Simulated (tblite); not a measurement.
**Geometry relaxation of C3H14OSi3 (part 2 of 2)**

The same run, continued: C3H14OSi3; GFN2-xTB geometry optimisation, gas phase (tblite 0.8.0). 

Geometry of the input (Å):
```
C  3.0560  1.0932  -0.0155
O  1.7497  0.8365  0.4995
Si 0.7811  -0.2574  -0.2839
C  1.2966  -2.0038  -0.0480
Si -1.4067  -0.0291  0.4678
C  -2.4883  -1.2324  -0.4383
Si -2.0276  2.1187  -0.0724
H  3.5399  1.8354  0.6390
H  3.6702  0.1878  -0.0213
H  2.9833  1.5220  -1.0177
H  0.8078  0.0602  -1.7390
H  0.6403  -2.7069  -0.5777
H  2.3120  -2.1675  -0.3943
H  1.2826  -2.2891  1.0165
H  -1.4924  -0.2690  1.9313
H  -2.1871  -2.2622  -0.2117
H  -2.4370  -1.0872  -1.5172
H  -3.5312  -1.1327  -0.1321
H  -3.4516  2.3339  0.3138
H  -1.9037  2.3376  -1.5281
H  -1.2029  3.1289  0.6481
```

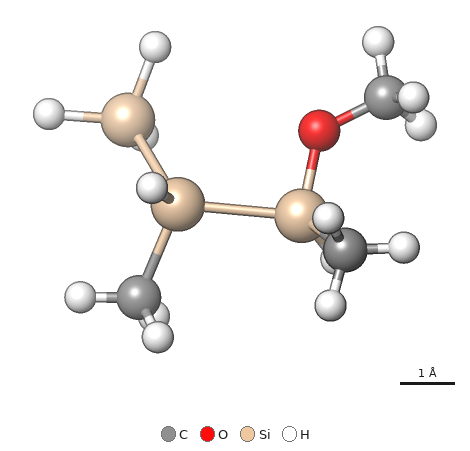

Figure 1. The geometry at step 189 of the log (ball-and-stick view, seen at a tilt).

Trajectory as extended XYZ, continued:
```
21
Properties=species:S:1:pos:R:3:forces:R:3 step=81 energy=-621.10307
C     2.9500    1.0868    0.0779    0.0000   0.0030   0.0050
O     1.5883    0.7992    0.1529    0.0140  -0.0100  -0.0080
Si    0.7637   -0.4257   -0.5456   -0.0010   0.0170  -0.0110
C     1.4960   -2.1335   -0.0954    0.0030   0.0170   0.0000
Si   -1.3010    0.0854    0.3508   -0.0090  -0.0180   0.0040
C    -2.5396   -1.1653   -0.3910   -0.0090  -0.0070  -0.0010
Si   -2.1076    2.2358   -0.0133    0.0110  -0.0060  -0.0050
H     3.1692    1.8767    0.7974    0.0080   0.0070  -0.0090
H     3.5535    0.2080    0.3171   -0.0100   0.0070  -0.0010
H     3.2154    1.4311   -0.9252   -0.0080  -0.0120   0.0090
H     0.9181   -0.3451   -2.0167    0.0070   0.0060   0.0040
H     0.8940   -2.9368   -0.5104    0.0150   0.0000   0.0220
H     2.5099   -2.2614   -0.4704    0.0000  -0.0070  -0.0060
H     1.5285   -2.2708    0.9832   -0.0050  -0.0150  -0.0030
H    -1.3403   -0.1984    1.8088   -0.0040   0.0010  -0.0090
H    -2.2593   -2.1900   -0.1652   -0.0040  -0.0060  -0.0020
H    -2.5931   -1.0744   -1.4723   -0.0020   0.0030  -0.0010
H    -3.5407   -1.0098   -0.0022   -0.0050   0.0030   0.0060
H    -3.5035    2.4392    0.3953   -0.0020  -0.0040   0.0060
H    -2.0709    2.5936   -1.4373   -0.0040   0.0120  -0.0080
H    -1.3396    3.2723    0.6805    0.0060   0.0100   0.0090
21
Properties=species:S:1:pos:R:3:forces:R:3 step=108 energy=-621.10615
C     2.9269    1.0780    0.0747   -0.0130   0.0020  -0.0010
O     1.5601    0.8108    0.1345   -0.0040  -0.0060  -0.0090
Si    0.7537   -0.4336   -0.5533   -0.0140   0.0070  -0.0090
C     1.5394   -2.1105   -0.0800    0.0020  -0.0070   0.0000
Si   -1.3218    0.0607    0.3291    0.0140  -0.0030   0.0110
C    -2.5804   -1.1667   -0.4185    0.0020   0.0000  -0.0010
Si   -2.0811    2.2347    0.0044   -0.0050  -0.0010   0.0110
H     3.1313    1.9501    0.6965    0.0010   0.0070  -0.0030
H     3.5068    0.2294    0.4450    0.0040   0.0080   0.0000
H     3.2328    1.2888   -0.9528    0.0090   0.0040  -0.0010
H     0.9135   -0.3603   -2.0248    0.0070  -0.0030   0.0100
H     0.9485   -2.9434   -0.4479   -0.0060  -0.0120  -0.0030
H     2.5424   -2.2208   -0.4878    0.0110  -0.0110  -0.0050
H     1.6141   -2.2175    0.9998   -0.0070   0.0040   0.0120
H    -1.3644   -0.2416    1.7829   -0.0030  -0.0030   0.0010
H    -2.2962   -2.1978   -0.2297   -0.0010  -0.0060  -0.0040
H    -2.6660   -1.0447   -1.4944    0.0060   0.0040  -0.0050
H    -3.5694   -1.0211    0.0040   -0.0010   0.0070   0.0020
H    -3.4666    2.4634    0.4357   -0.0020  -0.0010   0.0020
H    -2.0537    2.6240   -1.4114   -0.0010   0.0050  -0.0070
H    -1.2789    3.2349    0.7133    0.0010   0.0050   0.0000
21
Properties=species:S:1:pos:R:3:forces:R:3 step=135 energy=-621.10839
C     2.9022    1.1094    0.0544    0.0040  -0.0010  -0.0040
O     1.5425    0.8076    0.0935    0.0040   0.0000  -0.0020
Si    0.7623   -0.4668   -0.5685   -0.0070   0.0060   0.0000
C     1.5518   -2.1301   -0.0519    0.0010  -0.0010   0.0040
Si   -1.3106    0.0394    0.3146    0.0050  -0.0010   0.0020
C    -2.5956   -1.1440   -0.4581    0.0010  -0.0010  -0.0010
Si   -2.0554    2.2270    0.0451   -0.0030   0.0000   0.0040
H     3.0561    2.0537    0.5780    0.0020  -0.0010  -0.0020
H     3.4878    0.3279    0.5447   -0.0010  -0.0010   0.0000
H     3.2501    1.2100   -0.9765   -0.0070   0.0030  -0.0050
H     0.9389   -0.4282   -2.0386   -0.0020   0.0020   0.0010
H     0.9518   -2.9724   -0.3835   -0.0010   0.0000   0.0000
H     2.5488   -2.2600   -0.4693    0.0040   0.0000   0.0010
H     1.6401   -2.2013    1.0299   -0.0040   0.0010   0.0080
H    -1.3549   -0.2963    1.7614   -0.0030  -0.0050   0.0040
H    -2.3331   -2.1859   -0.2994    0.0020  -0.0020  -0.0040
H    -2.6854   -0.9900   -1.5296    0.0040  -0.0020  -0.0020
H    -3.5780   -0.9877   -0.0241   -0.0020   0.0000  -0.0030
H    -3.4339    2.4466    0.5042    0.0030   0.0050  -0.0010
H    -2.0518    2.6410   -1.3645    0.0000   0.0050   0.0010
H    -1.2426    3.2170    0.7571    0.0010  -0.0060  -0.0010
21
Properties=species:S:1:pos:R:3:forces:R:3 step=162 energy=-621.11120
C     2.8784    1.1514   -0.0366   -0.0100  -0.0080  -0.0050
O     1.5268    0.8217    0.0468   -0.0110   0.0050   0.0120
Si    0.7569   -0.4914   -0.5483   -0.0090   0.0070  -0.0020
C     1.5443   -2.1273    0.0496    0.0070   0.0000   0.0000
Si   -1.3297   -0.0020    0.3117    0.0040   0.0010  -0.0070
C    -2.5967   -1.1345   -0.5624    0.0040   0.0050   0.0050
Si   -2.0141    2.2137    0.1407   -0.0070   0.0050   0.0050
H     3.0088    2.1605    0.3568   -0.0060  -0.0110   0.0030
H     3.4820    0.4559    0.5516    0.0020  -0.0020  -0.0010
H     3.2238    1.1235   -1.0724    0.0030   0.0030  -0.0080
H     0.9365   -0.5129   -2.0184    0.0010  -0.0110   0.0020
H     0.9578   -2.9841   -0.2685    0.0040  -0.0030   0.0000
H     2.5534   -2.2651   -0.3338    0.0110  -0.0050   0.0020
H     1.6005   -2.1591    1.1354    0.0020   0.0030   0.0030
H    -1.4180   -0.4155    1.7366    0.0000  -0.0040  -0.0070
H    -2.3481   -2.1846   -0.4372   -0.0020   0.0060  -0.0040
H    -2.6400   -0.9353   -1.6296    0.0020   0.0000   0.0060
H    -3.5955   -0.9883   -0.1634    0.0040   0.0030   0.0000
H    -3.3680    2.4771    0.6482    0.0080  -0.0030  -0.0020
H    -2.0322    2.6771   -1.2534   -0.0010   0.0070   0.0050
H    -1.1359    3.1361    0.8657   -0.0080   0.0000  -0.0070
21
Properties=species:S:1:pos:R:3:forces:R:3 step=189 energy=-621.11374
C     2.8309    1.1645   -0.1420    0.0170   0.0050  -0.0030
O     1.4882    0.8149   -0.0174    0.0030  -0.0020   0.0030
Si    0.7505   -0.5516   -0.5273   -0.0100   0.0090  -0.0170
C     1.5829   -2.1223    0.1776    0.0000   0.0070   0.0000
Si   -1.3453   -0.0308    0.2884   -0.0050  -0.0120  -0.0180
C    -2.6060   -1.0903   -0.6807   -0.0030   0.0010   0.0010
Si   -1.9829    2.2059    0.2374    0.0010   0.0140   0.0000
H     2.9446    2.2001    0.1810    0.0050  -0.0070   0.0070
H     3.4587    0.5222    0.4809   -0.0130   0.0050  -0.0020
H     3.1624    1.0744   -1.1791    0.0050   0.0060  -0.0040
H     0.9411   -0.6686   -1.9925   -0.0030  -0.0060   0.0120
H     1.0487   -3.0209   -0.1165   -0.0010   0.0030   0.0020
H     2.6106   -2.2295   -0.1645    0.0070  -0.0060   0.0000
H     1.6028   -2.0986    1.2648    0.0000   0.0030   0.0040
H    -1.4815   -0.5112    1.6875   -0.0060  -0.0180   0.0100
H    -2.3786   -2.1499   -0.6013   -0.0030   0.0100  -0.0080
H    -2.6090   -0.8356   -1.7370   -0.0040  -0.0080   0.0070
H    -3.6154   -0.9475   -0.3084    0.0050   0.0100   0.0060
H    -3.3102    2.4666    0.8133    0.0060  -0.0040  -0.0130
H    -2.0400    2.7552   -1.1247   -0.0050  -0.0160   0.0110
H    -1.0612    3.0699    0.9795    0.0030   0.0030   0.0010
21
Properties=species:S:1:pos:R:3:forces:R:3 step=216 energy=-621.11636
C     2.7963    1.1747   -0.2562    0.0030  -0.0010   0.0000
O     1.4561    0.8158   -0.1252    0.0000   0.0010  -0.0130
Si    0.7490   -0.6054   -0.5178   -0.0080  -0.0020  -0.0100
C     1.6285   -2.0793    0.3244   -0.0030   0.0010  -0.0030
Si   -1.3613   -0.0890    0.2639    0.0050  -0.0010  -0.0100
C    -2.6411   -1.0262   -0.8020   -0.0030   0.0000   0.0080
Si   -1.9399    2.1644    0.3417    0.0090  -0.0110  -0.0080
H     2.9021    2.2138    0.0575    0.0060  -0.0040   0.0090
H     3.4297    0.5421    0.3703    0.0010   0.0090   0.0100
H     3.1288    1.0786   -1.2927   -0.0200   0.0000  -0.0040
H     0.9420   -0.8486   -1.9662    0.0040   0.0000   0.0030
H     1.1453   -3.0215    0.0845   -0.0030  -0.0040   0.0030
H     2.6698   -2.1620    0.0187    0.0060  -0.0060  -0.0040
H     1.6154   -1.9751    1.4070   -0.0020   0.0080   0.0030
H    -1.5439   -0.6764    1.6171   -0.0050   0.0030   0.0020
H    -2.4651   -2.0980   -0.7939    0.0170   0.0050   0.0000
H    -2.6167   -0.6999   -1.8380    0.0010   0.0010   0.0070
H    -3.6484   -0.8629   -0.4319   -0.0060   0.0060  -0.0050
H    -3.2450    2.4256    0.9633   -0.0130   0.0020   0.0050
H    -2.0289    2.7656   -0.9957    0.0020  -0.0030   0.0000
H    -0.9814    2.9807    1.0901    0.0080  -0.0020   0.0050
21
Properties=species:S:1:pos:R:3:forces:R:3 step=243 energy=-621.11735
C     2.7411    1.1952   -0.3609   -0.0020   0.0000  -0.0030
O     1.4108    0.8043   -0.2243   -0.0030  -0.0020   0.0090
Si    0.7470   -0.6616   -0.5153   -0.0100   0.0000   0.0050
C     1.6453   -2.0434    0.4527   -0.0020   0.0000   0.0030
Si   -1.3732   -0.1407    0.2353   -0.0080   0.0050  -0.0040
C    -2.6497   -0.9763   -0.9146    0.0030  -0.0020  -0.0010
Si   -1.8828    2.1209    0.4419    0.0030   0.0010  -0.0040
H     2.8157    2.2488   -0.0900    0.0000   0.0050   0.0040
H     3.3879    0.6090    0.2961    0.0020  -0.0010  -0.0020
H     3.0798    1.0658   -1.3915    0.0070  -0.0040  -0.0050
H     0.9624   -1.0107   -1.9380    0.0040  -0.0020   0.0000
H     1.1726   -3.0090    0.3000    0.0030   0.0030  -0.0020
H     2.6885   -2.1423    0.1585    0.0000  -0.0030  -0.0040
H     1.6268   -1.8405    1.5213    0.0040   0.0040  -0.0010
H    -1.6059   -0.8040    1.5451    0.0020  -0.0010   0.0030
H    -2.4913   -2.0493   -0.9747    0.0030   0.0010   0.0030
H    -2.5949   -0.5827   -1.9258   -0.0080   0.0020   0.0040
H    -3.6618   -0.8177   -0.5554    0.0020   0.0020  -0.0070
H    -3.1626    2.3912    1.1120   -0.0030  -0.0020   0.0010
H    -1.9863    2.7946   -0.8591    0.0010  -0.0030  -0.0030
H    -0.8784    2.8652    1.2056    0.0010  -0.0030   0.0050
21
Properties=species:S:1:pos:R:3:forces:R:3 step=270 energy=-621.11771
C     2.7324    1.1939   -0.3641    0.0010   0.0000   0.0010
O     1.4011    0.8049   -0.2294   -0.0010   0.0010   0.0000
Si    0.7415   -0.6645   -0.5141    0.0000  -0.0040   0.0070
C     1.6545   -2.0330    0.4594   -0.0010  -0.0020   0.0010
Si   -1.3812   -0.1471    0.2323   -0.0010  -0.0030  -0.0010
C    -2.6567   -0.9752   -0.9240    0.0010   0.0010  -0.0010
Si   -1.8743    2.1166    0.4478   -0.0010  -0.0010   0.0030
H     2.8068    2.2498   -0.1018   -0.0010   0.0020  -0.0020
H     3.3756    0.6131    0.3012    0.0030  -0.0030   0.0020
H     3.0768    1.0539   -1.3915   -0.0010   0.0020  -0.0020
H     0.9589   -1.0198   -1.9348    0.0000  -0.0020  -0.0030
H     1.1658   -2.9962    0.3483   -0.0010   0.0000   0.0000
H     2.6859   -2.1536    0.1331   -0.0030   0.0020   0.0000
H     1.6743   -1.8012    1.5221    0.0020   0.0000  -0.0020
H    -1.6185   -0.8178    1.5376    0.0030   0.0010   0.0020
H    -2.4909   -2.0462   -0.9986    0.0010   0.0020   0.0000
H    -2.6097   -0.5675   -1.9299   -0.0010  -0.0010   0.0010
H    -3.6685   -0.8283   -0.5590    0.0020   0.0020  -0.0030
H    -3.1574    2.3956    1.1087    0.0020   0.0000  -0.0030
H    -1.9578    2.7975   -0.8508    0.0000   0.0010  -0.0010
H    -0.8677    2.8421    1.2266   -0.0030   0.0020   0.0020
21
Properties=species:S:1:pos:R:3:forces:R:3 step=298 energy=-621.11797
C     2.7297    1.1947   -0.3800    0.0020   0.0010   0.0000
O     1.4011    0.8009   -0.2330    0.0020   0.0010   0.0030
Si    0.7426   -0.6710   -0.5054   -0.0020   0.0020  -0.0010
C     1.6585   -2.0339    0.4731    0.0000   0.0000  -0.0010
Si   -1.3802   -0.1494    0.2373    0.0020   0.0000  -0.0010
C    -2.6508   -0.9661   -0.9326    0.0000   0.0010   0.0010
Si   -1.8784    2.1130    0.4572   -0.0010   0.0010   0.0020
H     2.8062    2.2457   -0.0990   -0.0010   0.0020  -0.0010
H     3.3847    0.6029    0.2636    0.0000  -0.0020   0.0000
H     3.0576    1.0755   -1.4155    0.0000  -0.0010  -0.0010
H     0.9548   -1.0365   -1.9245    0.0000  -0.0010  -0.0010
H     1.1501   -2.9901    0.3957   -0.0020  -0.0010   0.0000
H     2.6781   -2.1806    0.1218    0.0010   0.0030   0.0010
H     1.7113   -1.7801    1.5296    0.0000   0.0000   0.0000
H    -1.6224   -0.8262    1.5384   -0.0020   0.0010  -0.0020
H    -2.4884   -2.0371   -1.0132    0.0000   0.0000   0.0010
H    -2.5945   -0.5517   -1.9352    0.0000  -0.0020  -0.0010
H    -3.6648   -0.8173   -0.5749    0.0000  -0.0010   0.0010
H    -3.1809    2.3841    1.0826    0.0020   0.0000  -0.0020
H    -1.9260    2.8048   -0.8375    0.0010  -0.0020   0.0010
H    -0.8972    2.8357    1.2705   -0.0010  -0.0010   0.0020
```

Results in brief:

```tsv
quantity	value
outcome	converged
total energy	−621.1180 eV
wall time	3.6 s
peak memory	0.21 GiB
```

Hardware used: one thread of Intel Xeon at 2.8 GHz. The host was shared with other jobs.
